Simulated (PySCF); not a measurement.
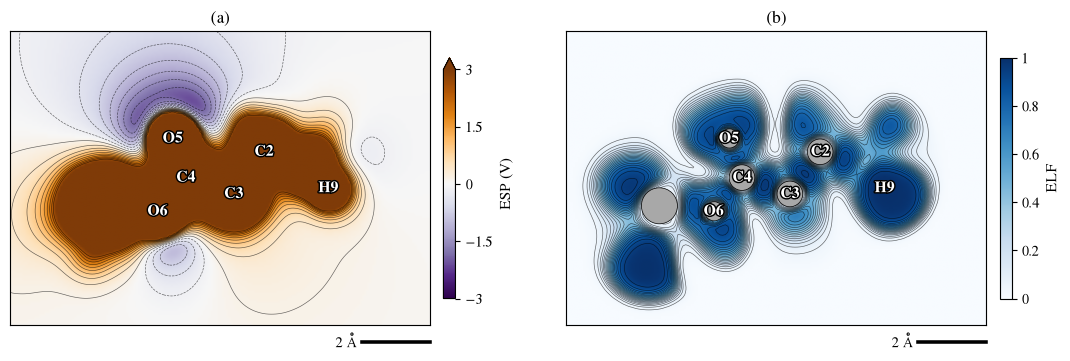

The picture shows: C₄H₁₀O₂Si (SMILES CCCC(=O)O[SiH3]). (a) molecular electrostatic potential; (b) ELF on the plane of atoms O5, C4 and O6. Grey discs cover the atomic cores in the ELF map.

Geometry: GFN2-xTB, MD frame at 250 fs, 300 K.

These are results of PBE0/pcSseg-1, SCF density, gas phase, non-relativistic in PySCF, not measurements.

```yaml
atoms:
  - { symbol: C, position_ang: [-3.0785, -0.2416, -0.1792] }
  - { symbol: C, position_ang: [-1.9005, -0.3772, 0.7218] }
  - { symbol: C, position_ang: [-0.8094, 0.5307, 0.1628] }
  - { symbol: C, position_ang: [0.4925, -0.0124, 0.6404] }
  - { symbol: O, position_ang: [0.6530, -0.9831, 1.3417] }
  - { symbol: O, position_ang: [1.4674, 0.7140, 0.2248] }
  - { symbol: Si, position_ang: [3.0537, 0.1800, 0.2328] }
  - { symbol: H, position_ang: [-2.7484, -0.3549, -1.2277] }
  - { symbol: H, position_ang: [-3.5984, 0.7625, -0.0692] }
  - { symbol: H, position_ang: [-3.7123, -1.0662, 0.0083] }
  - { symbol: H, position_ang: [-2.0475, -0.1338, 1.7618] }
  - { symbol: H, position_ang: [-1.5090, -1.4041, 0.6927] }
  - { symbol: H, position_ang: [-0.7280, 0.5221, -0.9269] }
  - { symbol: H, position_ang: [-0.9190, 1.5633, 0.4234] }
  - { symbol: H, position_ang: [3.5049, 0.2894, 1.6378] }
  - { symbol: H, position_ang: [3.6645, 1.1350, -0.7642] }
  - { symbol: H, position_ang: [3.2231, -1.2082, -0.0989] }
```

### Interpret the plot.

The section cuts through C, O and H sites. C–O (1.21 Å): the ELF peaks at about 0.85 between the atoms: a short, multiple covalent bond. C–C (1.49 Å): the ELF peaks at about 0.95 between the atoms: a covalent bond. C–O (1.28 Å): the ELF peaks at about 0.90 between the atoms; a polar covalent bond. The ELF also peaks beside O6 and O5, away from the bonds: lone-pair regions. Outside the dense part of the molecule the potential is most negative (−2.1 V) near O5.

The PBE0/pcSseg-1 NMR shielding run behind this (17 atoms in its input) took 45 s (wall time) on one thread of Arm Neoverse N1, with a peak memory of 0.79 GiB. The host was shared with other jobs, which can slow a run.
